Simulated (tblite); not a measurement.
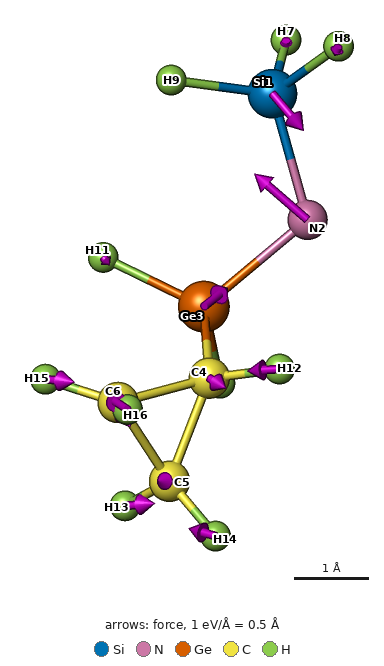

Starting geometry of C$_{3}$H$_{10}$GeNSi (multiplicity 2) with the computed forces as purple arrows. Style: ball-and-stick. Shown from a free direction.

Computed with GFN2-xTB geometry optimisation, gas phase in tblite. 

**What follows when this structure is relaxed?**

It isn't relaxed: the largest force vector, on the N atom, is 1.93 eV/Å. The final displacements have little in common with the starting forces (cosine between the two patterns 0.29). Over 130 geometry steps the energy falls by 13.2 kcal/mol. The N atom moves most after the best rigid fit: 1.20 Å. By element the largest moves are N 1.20 Å, H 1.19 Å, Ge 0.39 Å, Si 0.26 Å, C 0.24 Å. Among the contacts that change: N–Si 1.780 → 1.687 Å, Ge–N 1.836 → 1.755 Å, Ge–H 1.562 → 1.513 Å, C–Ge 1.937 → 1.972 Å. Bond angles that change, for instance: Si–N–Ge 114.2° → 158.0°, N–Si–H 113.9° → 106.9°, N–Ge–H 113.4° → 108.1°. Among other motions, torsion angles change about Ge–N by about 115°, N–Si by about 105°, C–Ge by about 40°.

Time and hardware: the GFN2-xTB geometry optimisation behind this (16 atoms in its input) took 0.78 s (wall time) on one thread of Arm Neoverse V2, with a peak memory of 0.18 GiB. The host was shared, so the time is rough.
